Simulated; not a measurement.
# The Ga2STe monolayer under a gate

Wanted: Fermi level and gate voltage of the Ga2STe monolayer as it is charged.

Calculated with an electronic-structure code; plane-wave DFT, LDA, built-in PAW.

## (1) Starting point

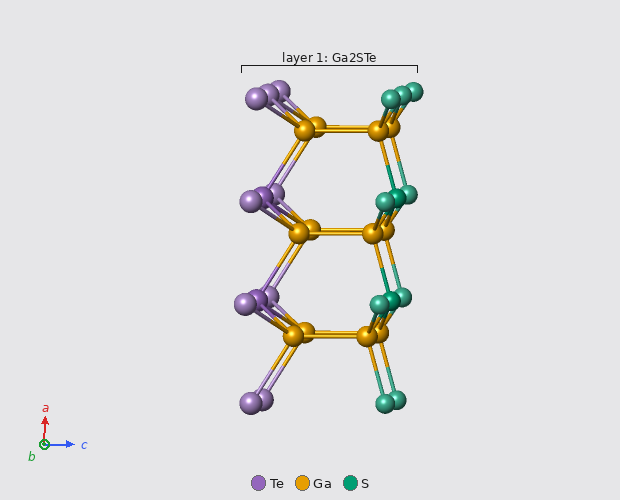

Start, viewed from the side, with the c axis across the page; tellurium purple, gallium orange, sulfur teal. 2×1×1 cells are drawn. Some periodic images of atoms are drawn too.

The cell holds 4 atoms: 1 Te, 2 Ga and 1 S. Cell: a = 3.845 Å, b = 3.845 Å, c = 39.951 Å, α = 90.0°, β = 90.0°, γ = 120.0°. Vacuum lies along c.

## (2) Relaxation

The starting cell is a guess, so the in-plane lattice and the atoms are relaxed first, with the slab cut off from its images along the normal.

input.yaml reads:

```yaml
crystal:
  lattice:
    - [3.8454, 0.0, 0.0]
    - [-1.9227, 3.3302140877, 0.0]
    - [0.0, 0.0, 39.9507218109]
  atoms:
    - { symbol: Te, position: [0.3333333333, 0.6666666667, 0.4442973542] }
    - { symbol: Ga, position: [0.0, 0.0, 0.4795887596] }
    - { symbol: Ga, position: [0.0, 0.0, 0.5406640015] }
    - { symbol: S, position: [0.3333333333, 0.6666666667, 0.5557026458] }
  periodic: [true, true, false]
kpoints:
  mp_grid: { grid: [12, 12, 1] }
hamiltonian:
  xc: lda
scf:
  occupations: { method: fermi_dirac, width: 0.05 }
  convergence: { dr2_threshold: 1.0e-09 }
relax:
  f_tol: 0.004
  max_steps: 90
  cell: {}
output:
  write_potential: true
  write_density: true
  volumetric_format: npy
```

The run is started by

```
dft run input.yaml --threads 4 --pin off --max-ram 6144MiB --backend cpu --events-out ev --progress --plain --runs-dir out
```

Numbers of over 12 decimals in the logs are rounded to 6 here.

What it wrote:

```text
Warning: relax.cell: scf.convergence.dr2_threshold = 1e-9 eV is looser than the 1.91549450332e-10 eV advised for a relaxation that steers and ends on the stress (1e-10 eV for each atom of the cell: 4, times the square of relax.cell.stress_2d_tol = 0.05 N/m over 14.5 Å (the atoms' height at the walk's start and 5 Å past either face), 3.460e-2 GPa, over a crystal's default 0.05). What an SCF threshold leaves in a stress goes as its square root, and in the free energy as the threshold itself, and one threshold admits the most on a small cell: [figures from the program's tests cut] Set scf.convergence.dr2_threshold to 1.91549450332e-10 eV or tighter. [rest of the remark cut]
Engine: dft, x86_64-unknown-linux-gnu
Pseudopotentials: kind: paw
Pseudopotential: Te, paw, valence charge 16, recommended cutoff 420 eV (normal), Te.paw
Pseudopotential: Ga, paw, valence charge 13, recommended cutoff 420 eV (normal), Ga.paw
Pseudopotential: S, paw, valence charge 6, recommended cutoff 420 eV (normal), S.paw
Functional definition: SPW92
  exchange = slater_x
  correlation = pw_c
Crystal: 4 atoms, lattice volume = 511.609 Å³
Basis set: ecut = 420 eV, 9937 PW (Γ)
Bands: 29, of which v1, the nominal top of the filled ones, is band 24 counted from 1 (23 counted from 0)
Symmetry: 6 space group operations
Space group: P3m1 (ITA 156), of the structure as read, at distance tolerance 8.0e-5 Å
k-points: 19 of 144 (time reversal used)
Non-local potential: Te, projectors of the file, l = 0: 2, l = 1: 2, l = 2: 2, l = 3: 2
Non-local potential: Ga, projectors of the file, l = 0: 2, l = 1: 2, l = 2: 3, l = 3: 1
Non-local potential: S, projectors of the file, l = 0: 2, l = 1: 2, l = 2: 2
PAW form: soft (Blöchl's): semilocal exchange-correlation on the pseudo side does not see the compensation charge
PAW frozen core: Te, regenerated for the run's functional, and the local potential with it (the file was generated under x = pbe(κ = 0.804, μ = 0.219515), c = pbe(β = 0.066725))
PAW frozen core: Ga, regenerated for the run's functional, and the local potential with it (the file was generated under x = pbe(κ = 0.804, μ = 0.219515), c = pbe(β = 0.066725))
PAW frozen core: S, regenerated for the run's functional, and the local potential with it (the file was generated under x = pbe(κ = 0.804, μ = 0.219515), c = pbe(β = 0.066725))
PAW one-centre angular grid: Te, 590 points (default); XC on 64 Gauss nodes
PAW one-centre angular grid: Ga, 590 points (default); XC on 64 Gauss nodes
PAW one-centre angular grid: S, 110 points (default); XC on 64 Gauss nodes
Initial density: superposition of atomic densities (neutral atoms: chi_scale 0, normalization atom), corrected by the library's trained network
Initial wavefunctions: pseudopotential atomic-orbital guess
Functional: x = slater, c = lda
SCF iter   1: F=—  HF=-15111.883805 eV  |F-HF|=—  |Δ(HF+E_count)|=         —  Δρ=2.40e-3  dr2=5.46e-2  ethr=1.77e-3  ⟨swp⟩=12.7  Hψ=3675  notcnv=0
preconditioner: auto → Resta (q_TF=auto, 1.839 Å⁻¹)  ε∞=1.5  [insulator: Δε(μ)=0.409 eV  Ē_g=13.941 eV  σ=0.050 eV  W_gap=0.96  n_scr=22 (ndim 8)  ℏωp=10.1 eV  f_vac=0.785  D(μ)=0.03/eV (n_scr^D=0)  ε∞_Penn≈1.5  vacuum switching on, ρ_ref=1.4e-2 e/Å³]
SCF iter   2: F=—  HF=-15111.895167 eV  |F-HF|=—  |Δ(HF+E_count)|=   1.14e-2  Δρ=1.96e-3  dr2=2.72e-1  ethr=1.14e-4  ⟨swp⟩=4.4  Hψ=1389  notcnv=0  defer=6
preconditioner: auto → LDOS  [metal: Δε(μ)=0.097 eV  Ē_g=13.936 eV  σ=0.050 eV  W_gap=0.38  n_scr=22 (ndim 8)  ℏωp=10.1 eV  f_vac=0.786  D(μ)=0.71/eV (n_scr^D=6)  β→1.0]
SCF iter   3: F=—  HF=-15111.880661 eV  |F-HF|=—  |Δ(HF+E_count)|=   1.45e-2  Δρ=9.18e-4  dr2=2.81e-2  ethr=1.14e-4  ⟨swp⟩=5.0  Hψ=1033  notcnv=0  defer=6
SCF iter   4: F=—  HF=-15111.876451 eV  |F-HF|=—  |Δ(HF+E_count)|=   4.21e-3  Δρ=2.62e-4  dr2=3.07e-3  ethr=5.86e-5  ⟨swp⟩=3.7  Hψ=1133  notcnv=0  defer=5
SCF iter   5: F=—  HF=-15111.875949 eV  |F-HF|=—  |Δ(HF+E_count)|=   5.03e-4  Δρ=1.04e-4  dr2=7.07e-5  ethr=6.41e-6  ⟨swp⟩=2.9  Hψ=921  notcnv=0  defer=5
SCF iter   6: F=—  HF=-15111.875933 eV  |F-HF|=—  |Δ(HF+E_count)|=   1.58e-5  Δρ=2.54e-5  dr2=8.67e-6  ethr=1.47e-7  ⟨swp⟩=3.1  Hψ=1239  notcnv=0  defer=5
SCF iter   7: F=—  HF=-15111.875935 eV  |F-HF|=—  |Δ(HF+E_count)|=   1.77e-6  Δρ=7.96e-6  dr2=2.45e-7  ethr=1.81e-8  ⟨swp⟩=3.0  Hψ=990  notcnv=0  defer=5
SCF iter   8: F=—  HF=-15111.875949 eV  |F-HF|=—  |Δ(HF+E_count)|=   1.44e-5  Δρ=2.80e-6  dr2=3.74e-8  ethr=5.10e-10  ⟨swp⟩=2.9  Hψ=1269  notcnv=0  defer=5
SCF iter   9: F=—  HF=-15111.875949 eV  |F-HF|=—  |Δ(HF+E_count)|=   2.11e-8  Δρ=7.44e-7  dr2=5.71e-9  ethr=7.80e-11  ⟨swp⟩=2.7  Hψ=1116  notcnv=0  defer=5
SCF iter  10: F=-15111.875949 eV  HF=-15111.875949 eV  |F-HF|=2.69e-10  |Δ(HF+E_count)|=   1.37e-9  Δρ=2.18e-7  dr2=5.55e-10  ethr=2.08e-12  ⟨swp⟩=11.5  Hψ=4375  notcnv=0
SCF 1 converged in 10 iterations: F = -15111.875949 eV  dr2 = 5.55e-10
  greatest PAW one-centre occupation: 0.999 electrons in one spin orbital (limit 2), on the Te atom at site 0 (counted from 0), in its partial waves of l = 2
relax step   1: F+E_penalty+E_count = -15111.87594897 eV  Δ(F+E_penalty+E_count) = +0.000e0 eV  max|allowed force component| = 1.500e0 eV/Å  Δτ_max = 0.0000 Å  P = +1.266 N/m  Ω = 511.609 Å³  fix = [c, alpha, beta]  reactions: c +0.000 N/m  (10 SCF iters, accepted)
Crystal: 4 atoms, lattice volume = 507.404 Å³
Basis set: ecut = 420 eV, 9901 PW (Γ)
Initial density: handed on by an earlier stage of this run
Initial wavefunctions: those handed on with the density
iter 1 solved again at ethr=6.29e-4 eV; its pass at ethr=3.10e-3 eV (dr2=3.02e-1 eV) is discarded
SCF iter   1: F=—  HF=-15112.144078 eV  |F-HF|=—  |Δ(HF+E_count)|=         —  Δρ=3.55e-3  dr2=3.01e-1  ethr=6.29e-4  ⟨swp⟩=2.1  Hψ=3949  notcnv=0
preconditioner: auto → Resta (q_TF=auto, 1.842 Å⁻¹)  ε∞=1.5  [insulator: Δε(μ)=0.757 eV  Ē_g=14.024 eV  σ=0.050 eV  W_gap=1.00  n_scr=22 (ndim 8)  ℏωp=10.2 eV  f_vac=0.786  D(μ)=0.00/eV (n_scr^D=0)  ε∞_Penn≈1.5  vacuum switching on, ρ_ref=1.4e-2 e/Å³]
SCF iter   2: F=—  HF=-15112.222202 eV  |F-HF|=—  |Δ(HF+E_count)|=   7.81e-2  Δρ=4.32e-3  dr2=1.11e0  ethr=6.26e-4  ⟨swp⟩=6.3  Hψ=1364  notcnv=0  defer=3  recentre
SCF iter   3: F=—  HF=-15112.109664 eV  |F-HF|=—  |Δ(HF+E_count)|=   1.13e-1  Δρ=2.35e-3  dr2=4.32e-2  ethr=6.26e-4  ⟨swp⟩=5.8  Hψ=1127  notcnv=0  defer=11
SCF iter   4: F=—  HF=-15112.099593 eV  |F-HF|=—  |Δ(HF+E_count)|=   1.01e-2  Δρ=4.77e-4  dr2=7.48e-4  ethr=9.00e-5  ⟨swp⟩=3.9  Hψ=1179  notcnv=0  defer=8
[...]
SCF iter   7: F=—  HF=-15112.142703 eV  |F-HF|=—  |Δ(HF+E_count)|=   3.98e-8  Δρ=1.51e-5  dr2=1.04e-6  ethr=1.67e-8  ⟨swp⟩=3.4  Hψ=1267  notcnv=0  defer=3
SCF iter   8: F=—  HF=-15112.142719 eV  |F-HF|=—  |Δ(HF+E_count)|=   1.65e-5  Δρ=5.88e-6  dr2=1.83e-7  ethr=2.16e-9  ⟨swp⟩=3.0  Hψ=1253  notcnv=0  defer=3
SCF iter   9: F=—  HF=-15112.142719 eV  |F-HF|=—  |Δ(HF+E_count)|=   7.88e-8  Δρ=2.30e-6  dr2=2.73e-8  ethr=3.82e-10  ⟨swp⟩=2.4  Hψ=1010  notcnv=0  defer=3
SCF iter  10: F=—  HF=-15112.142719 eV  |F-HF|=—  |Δ(HF+E_count)|=   4.74e-9  Δρ=6.63e-7  dr2=1.71e-9  ethr=5.68e-11  ⟨swp⟩=2.9  Hψ=1076  notcnv=0  defer=3
SCF iter  11: F=-15112.142719 eV  HF=-15112.142719 eV  |F-HF|=1.71e-10  |Δ(HF+E_count)|=  1.82e-10  Δρ=1.84e-7  dr2=9.63e-11  ethr=2.08e-12  ⟨swp⟩=11.5  Hψ=4319  notcnv=0
SCF 3 converged in 11 iterations: F = -15112.142719 eV  dr2 = 9.63e-11
relax step   3: F+E_penalty+E_count = -15112.14271931 eV  Δ(F+E_penalty+E_count) = -4.301e-2 eV  max|allowed force component| = 6.294e-1 eV/Å  Δτ_max = 0.1897 Å  P = -0.219 N/m  Ω = 489.554 Å³  energy of the carried Pulay correction = +8.251e-4 eV  fix = [c, alpha, beta]  reactions: c -0.000 N/m  (11 SCF iters, accepted)
[...]
relax step   4: F+E_penalty+E_count = -15112.16994373 eV  Δ(F+E_penalty+E_count) = -2.722e-2 eV  max|allowed force component| = 1.237e-1 eV/Å  Δτ_max = 0.1126 Å  P = +0.137 N/m  Ω = 496.022 Å³  energy of the carried Pulay correction = +5.794e-4 eV  fix = [c, alpha, beta]  reactions: c +0.000 N/m  (10 SCF iters, accepted)
[...]
relax step   5: F+E_penalty+E_count = -15112.17370453 eV  Δ(F+E_penalty+E_count) = -3.761e-3 eV  max|allowed force component| = 3.274e-2 eV/Å  Δτ_max = 0.0272 Å  P = -0.038 N/m  Ω = 495.321 Å³  energy of the carried Pulay correction = +6.059e-4 eV  fix = [c, alpha, beta]  reactions: c -0.000 N/m  (9 SCF iters, accepted)
[...]
relax step   6: F+E_penalty+E_count = -15112.17375317 eV  Δ(F+E_penalty+E_count) = -4.864e-5 eV  max|allowed force component| = 7.168e-4 eV/Å  Δτ_max = 0.0016 Å  P = -0.009 N/m  Ω = 495.285 Å³  energy of the carried Pulay correction = +6.072e-4 eV  fix = [c, alpha, beta]  reactions: c -0.000 N/m  (7 SCF iters, accepted)
Initial wavefunctions: pseudopotential atomic-orbital guess (no wavefunctions were taken with the density)
iter 1 solved again at ethr=4.31e-7 eV; its pass at ethr=3.10e-3 eV (dr2=2.07e-4 eV) is discarded
SCF iter   1: F=—  HF=-15112.173181 eV  |F-HF|=—  |Δ(HF+E_count)|=         —  Δρ=1.42e-5  dr2=2.23e-7  ethr=4.31e-7  ⟨swp⟩=5.1  Hψ=6103  notcnv=0
eigensolver tolerance schedule: the retry pair's looser diagonalisation over-reported the residual by 928.98 of it (diagonalisation noise at 0.15 of the residual, at the tolerance the schedule requests for it); recorded, not acted on — ethr = c·dr2/N_el stays at c = 1.0e-1
preconditioner: auto → Resta (q_TF=auto, 1.849 Å⁻¹)  ε∞=1.5  [insulator: Δε(μ)=0.834 eV  Ē_g=13.927 eV  σ=0.050 eV  W_gap=1.00  n_scr=22 (ndim 8)  ℏωp=10.3 eV  f_vac=0.781  D(μ)=0.00/eV (n_scr^D=0)  ε∞_Penn≈1.5  vacuum switching on, ρ_ref=1.4e-2 e/Å³]
SCF iter   2: F=—  HF=-15112.173192 eV  |F-HF|=—  |Δ(HF+E_count)|=   1.15e-5  Δρ=9.79e-6  dr2=1.74e-7  ethr=4.64e-10  ⟨swp⟩=4.2  Hψ=1565  notcnv=0
SCF iter   3: F=—  HF=-15112.173192 eV  |F-HF|=—  |Δ(HF+E_count)|=   2.10e-8  Δρ=2.27e-6  dr2=1.18e-7  ethr=3.62e-10  ⟨swp⟩=2.0  Hψ=911  notcnv=0
SCF iter   4: F=—  HF=-15112.173192 eV  |F-HF|=—  |Δ(HF+E_count)|=   3.48e-9  Δρ=1.68e-6  dr2=2.41e-7  ethr=2.45e-10  ⟨swp⟩=3.4  Hψ=1181  notcnv=0
SCF iter   5: F=—  HF=-15112.173192 eV  |F-HF|=—  |Δ(HF+E_count)|=   2.39e-8  Δρ=5.53e-7  dr2=1.46e-8  ethr=2.45e-10  ⟨swp⟩=1.8  Hψ=584  notcnv=0
SCF iter   6: F=-15112.173192 eV  HF=-15112.173192 eV  |F-HF|=1.98e-10  |Δ(HF+E_count)|=   1.11e-9  Δρ=1.74e-7  dr2=1.44e-10  ethr=2.08e-12  ⟨swp⟩=13.5  Hψ=4928  notcnv=0
SCF 7 converged in 6 iterations: F = -15112.173192 eV  dr2 = 1.44e-10
relax step   7: F+E_penalty+E_count = -15112.17319212 eV  Δ(F+E_penalty+E_count) = +5.611e-4 eV  max|allowed force component| = 5.976e-4 eV/Å  Δτ_max = 0.0000 Å  P = -0.011 N/m  Ω = 495.285 Å³  fix = [c, alpha, beta]  reactions: c -0.000 N/m  stress off target by 1.10e-2 N/m on what of the cell is left free  SCF on the basis re-selected at this cell (its energy is not comparable with the rows above)  (6 SCF iters)
basis re-selected at this cell: Δ(F+E_penalty+E_count) = +5.611e-4 eV, ΔP = -0.002 N/m vs the last step (what re-selecting the basis moved, of the pressure what is left beyond the Pulay correction that the steps carried, after the strain that the cell walked since its last selection, with what the two solves' SCF thresholds leave and, on support functions, any second-order correction that the steps lacked; it is no m [...]
WARN: The output density's exchange-correlation potential varies sharply where the density is thin. Do not read a vacuum level from v_tot or v_xc, or from such a field of the output density. On a cell that repeats whose density bears no net charge and no dipole along the vacuum's axis use v_es (v_loc + v_h of the components); under efield.dipole_correction with no amplitude use v_es + v_field, which holds any externa [...]
SCF converged after 6 iterations
Free energy (F): -15112.173192 eV
Harris-Foulkes:  -15112.173192 eV  (|F-HF|=1.98e-10)
Internal energy: -15112.173187 eV  (E = F + TS)
E sigma→0 (E₀):  -15112.173190 eV
Entropy (-TS):   -0.000005 eV (-0.001 meV/atom)
Fermi energy:    -4.697861 eV
--- Per-component energies (eV) ---
  E_band       = -1014.347918
  E_kinetic    = 521.270352
  E_local      = -137686.259240  (includes V_loc(G=0)·N_el)
  E_nonlocal   = 577.779716
  E_hartree    = 68548.559374
  E_xc         = -357.632200
  E_vxc        = -309.616471  (∫ρ·V_xc dr)
  E_paw        = -8903.789436  (= ΣΔE_a)
  E_vpaw       = -1214.640296  (= ΣTr[D̂ρ^β])
  E_aug_tail   = -0.000430  (compensation charges beyond the density's cutoff)
  E_ewald      = 62183.609858
  E_core_change = 4.288819  (= ΣΔE_core)
  E_smearing   = -0.000005  (= −TS)
  E_closure    = 0.000000  (closes the sum)
  Σ components = -15112.173192   (vs F -15112.173192, Δ=0.00e0)
--- Forces (eV/Å), atoms counted from 1 ---
  atom   1  Te     0.00000000     0.00000000    -0.00008204
  atom   2  Ga     0.00000000    -0.00000000    -0.00031265
  atom   3  Ga     0.00000000    -0.00000000     0.00040473
  atom   4  S      0.00000000     0.00000000    -0.00078164
  max |Σ_I F_I| component: 7.72e-4 eV/Å
--- 2D stress c σ (N/m, compression-positive) ---
       -0.011010      -0.000000       0.000000
       -0.000000      -0.011010      -0.000000
        0.000000      -0.000000      -0.000000
  P = ½ c Tr σ = -0.0110 N/m
--- Band table (eV; the first three rows and the last of 19) ---
  k-point 0: bands = [... 20 lower, -7.4317, -6.1270, -5.1313, -5.1313, -4.2970, -2.1194, -1.4876, -1.4876, ... 1 higher]
  k-point 1: bands = [... 20 lower, -7.5246, -6.0983, -5.8157, -5.3075, -3.9063, -1.9359, -1.5128, -1.3271, ... 1 higher]
  k-point 2: bands = [... 20 lower, -7.7589, -7.1835, -5.9621, -5.7154, -3.3572, -2.5126, -1.1790, -0.9845, ... 1 higher]
  k-point 18: bands = [... 20 lower, -9.3034, -8.0636, -7.5672, -7.1362, -3.5644, -2.7480, -1.0879, -0.6149, ... 1 higher]
  the weakly bound empty levels are not read free of the cell's end (no_gap_told)
--- Relaxed structure (6 steps of the walk, 6 accepted, 1 SCFs on fresh bases) ---
  F+E_penalty+E_count = -15112.17319212 eV   max|allowed force component| = 5.976e-4 eV/Å   (the final SCF, on the basis selected at the relaxed cell)
  cell:  # Å, volume = 495.2851 Å³
    - [3.783554, 0.0, 0]
    - [-1.891777, 3.276654, 0]
    - [0, 0, 39.9507218109]
  atoms:
    - { symbol: Te, position: [0.333333, 0.666667, 0.443440] }
    - { symbol: Ga, position: [0, -3.7007434155248937e-17, 0.477568] }
    - { symbol: Ga, position: [0, -3.7007434155248937e-17, 0.537641] }
    - { symbol: S, position: [0.333333, 0.666667, 0.561604] }
```

Elapsed: 31 s, on 4 threads of AMD EPYC 9R14 (Zen 4), shared host; peak memory 0.92 GiB; 2 min of CPU time.

Step by step:

| step | energy less that of the first step (eV) | largest force component (eV/Å) | volume (Å³) |
| --- | --- | --- | --- |
| 1 | 0.0000 | 1.5005 | 511.61 |
| 2 | -0.2238 | 0.8980 | 507.40 |
| 3 | -0.2668 | 0.6294 | 489.55 |
| 4 | -0.2940 | 0.1237 | 496.02 |
| 5 | -0.2978 | 0.0327 | 495.32 |
| 6 | -0.2978 | 0.0007 | 495.28 |
| 7* | -0.2972 | 0.0006 | 495.28 |

Relaxation steps marked * repeat the geometry before them on a plane-wave basis chosen anew for their cell, so energy and pressure can jump there.

Forces are held to the 6 operations that the run works with; a distortion that breaks them can't arise in this run.

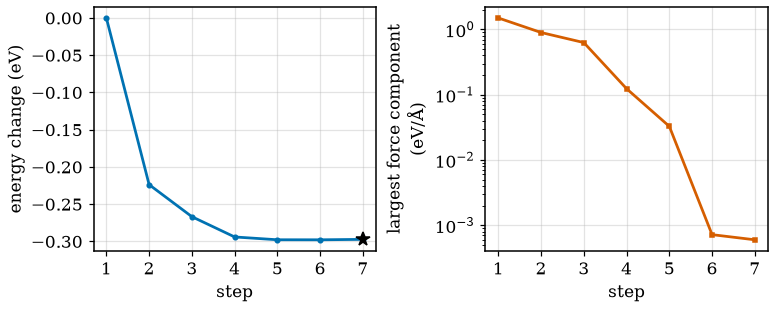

Energy and largest force along the relaxation. Stars mark steps on a basis chosen anew.

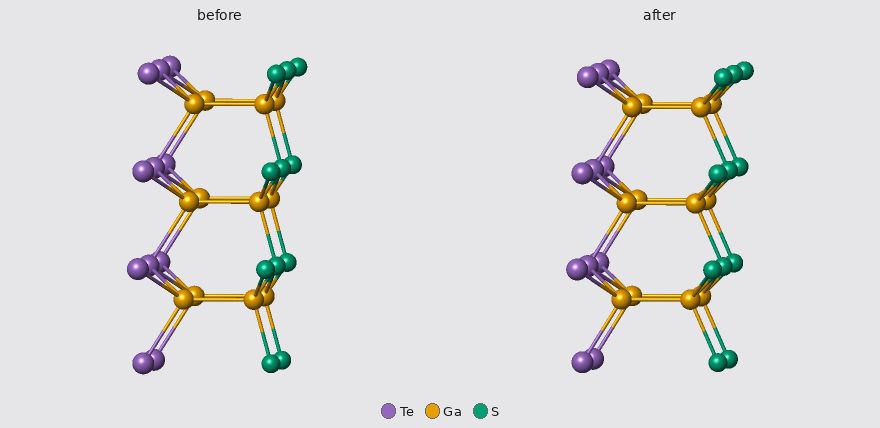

Before and after, at one scale.

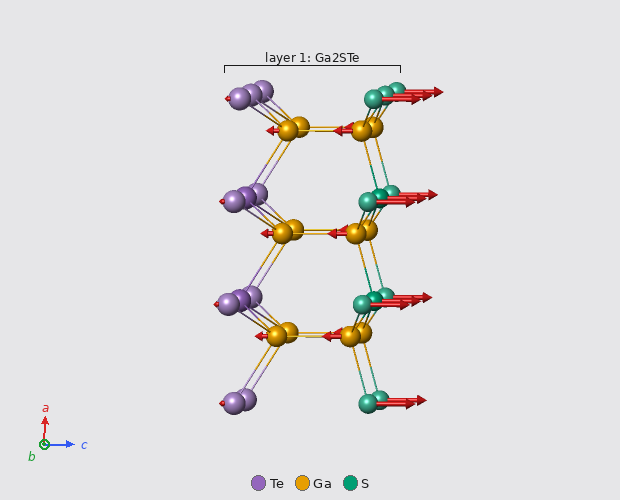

Displacements in the relaxation, exaggerated, measured against the changing cell; the longest in the cell stands for 0.24 Å. 2×1×1 cells are drawn. Some periodic images of atoms are drawn too.

| cell as run | before | after | change |
| --- | --- | --- | --- |
| a (Å) | 3.845 | 3.784 | -1.6 % |
| b (Å) | 3.845 | 3.784 | -1.6 % |

The atoms that moved most (Å, along periodic axes as changes of fractional coordinates times the final cell, across vacuum about the mean position):

| atom | dx | dy | dz | length |
| --- | --- | --- | --- | --- |
| S4 | 0.000 | 0.000 | 0.236 | 0.236 |
| Ga3 | 0.000 | 0.000 | -0.121 | 0.121 |
| Ga2 | 0.000 | 0.000 | -0.081 | 0.081 |
| Te1 | 0.000 | 0.000 | -0.034 | 0.034 |

Final coordinates:

```xyz
4
Lattice="3.7836 0.0000 0.0000 -1.8918 3.2767 0.0000 0.0000 0.0000 39.9507" Properties=species:S:1:pos:R:3
Te    0.0000    2.1844   17.7158
Ga    0.0000    0.0000   19.0792
Ga    0.0000    0.0000   21.4791
S     0.0000    2.1844   22.4365
```

The lattice constant a goes from 3.845 to 3.784 Å.

(Continued in part 2 of 3.)

[Logs are printed without paths, hosts, clocks, repeated set-up lines and the standing remarks that a program may print on its own settings, such as how far it seeks lower states.]

[Hosts, paths, dates, database ids (printed as entryN), source tags and the programs' standing remarks are cut or masked in the printed files.]

[Maps of the electrostatic potential energy from the program leave out the sawtooth potential of an applied field or a dipole correction, so their vacuum need not be flat; planar profiles and work functions include it.]
